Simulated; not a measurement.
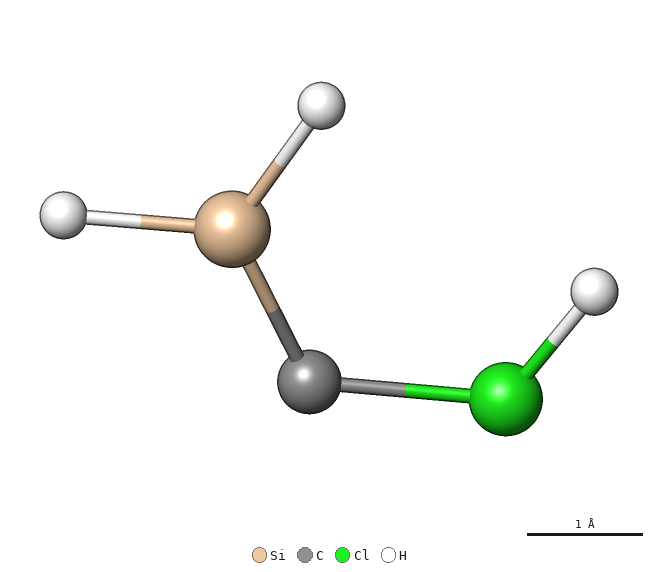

The picture shows a molecular structure as a ball-and-stick model.

> Which formula does it have?

CH₃ClSi, 6 atoms: 1 carbon, 3 hydrogen, 1 chlorine and 1 silicon.

> How many sets of symmetry-equivalent atoms are there?

6: 1 Si, 1 C, 1 Cl, 1 H, 1 H, 1 H.

The parts below concern this one geometry. Atoms keep their numbers from picture to picture. Computed geometry: PBE0-D4/def2-TZVP optimisation. No frequency run is at hand to confirm it as a minimum.

**Electronic properties**

No frequency run is at hand to confirm it as a minimum. Method: RKS PBE0-D4/def2-TZVPP.

Computed properties:

- HOMO energy (Kohn–Sham orbital): −6.03 eV
- LUMO energy (Kohn–Sham orbital): −1.04 eV
- HOMO–LUMO gap: 4.99 eV

**Charges**

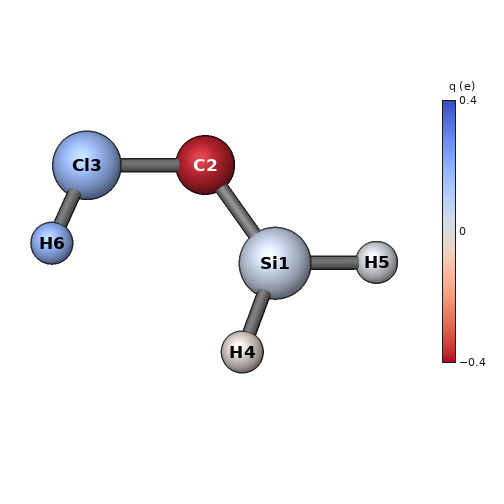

Atoms are coloured by their Mulliken charges. No frequency run is at hand to confirm it as a minimum. Method: RKS PBE0-D4/def2-TZVP.

List the Mulliken charges.

| atom | value (e) |
| --- | --- |
| Si1 | 0.05 |
| C2 | −0.38 |
| Cl3 | 0.16 |
| H4 | −0.02 |
| H5 | 0.02 |
| H6 | 0.17 |

**Dipole moment**

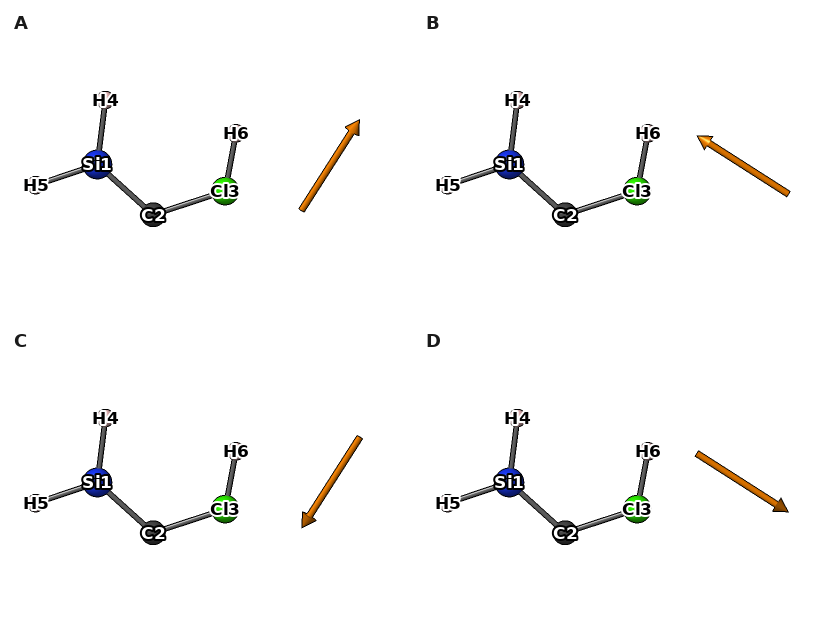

The same molecule four times, each with an arrow. No frequency run is at hand to confirm it as a minimum. Method: RKS PBE0-D4/def2-TZVP.

> Which arrow points along the dipole moment, from the negative to the positive end?

A. The dipole moment is 3.30 D; it points from the side of H5 to the side of H6 (the outermost atoms at the two ends).

Mulliken values depend strongly on the basis set and can even reverse the polarity of a bond.

Wall time of the runs with 6 atoms in the input: PBE0-D4/def2-TZVPP, 1.9 s; PBE0-D4/def2-TZVP, 19 s. They ran on 2 threads of Arm Neoverse V1. Launch command: `dft run in.yaml --threads 2 --pin off --events-out ev --progress --plain --max-ram 4352MiB`. Each time covers all that its run computed. The hosts were shared, so the times are rough. The program was a development build.
